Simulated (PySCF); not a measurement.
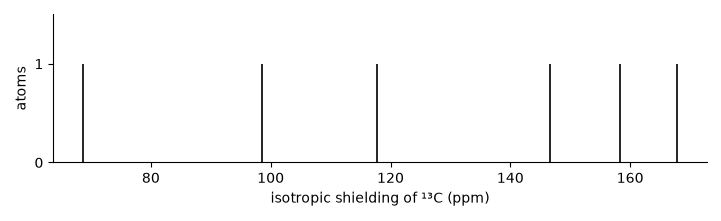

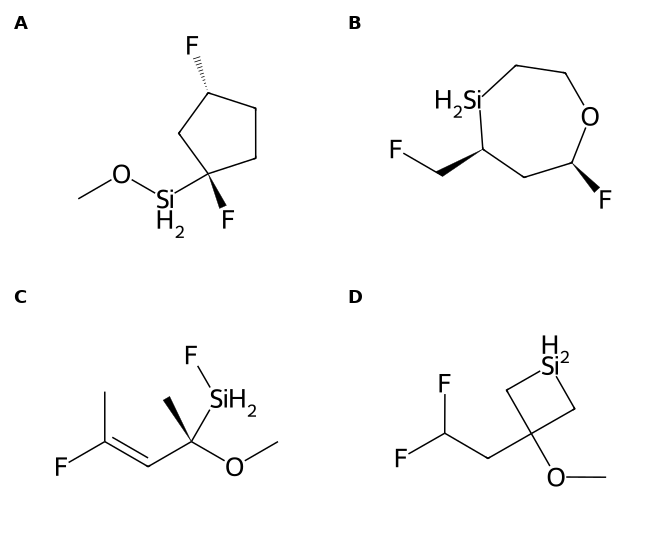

The sticks are computed shieldings of one of the molecules, for one fixed geometry (GFN2-xTB) with near-equal lines merged to their mean. Low shielding means a high chemical shift. Method: GIAO PBE0/pcSseg-1 NMR shielding, non-relativistic, gas phase (PySCF 2.14.0).

> Which molecule gives this pattern?

B, `FC[C@@H]1C[C@H](F)OCC[SiH2]1`. Its 6 C atoms give lines at 68.6, 98.5, 117.7, 146.7, 158.3, 167.8 ppm.

The geometry is semi-empirical. Around Si such bond lengths and angles can be off by a tenth of an ångström or more and by several degrees, and values that hang on the shape move with them.

Run times: 4 timed runs behind this (PBE0/pcSseg-1 NMR shielding; inputs of 22 atoms) took 2.5 to 3.1 min of wall time each, on one thread of Intel Xeon at 2.5 GHz. The hosts were shared, so the times are rough.
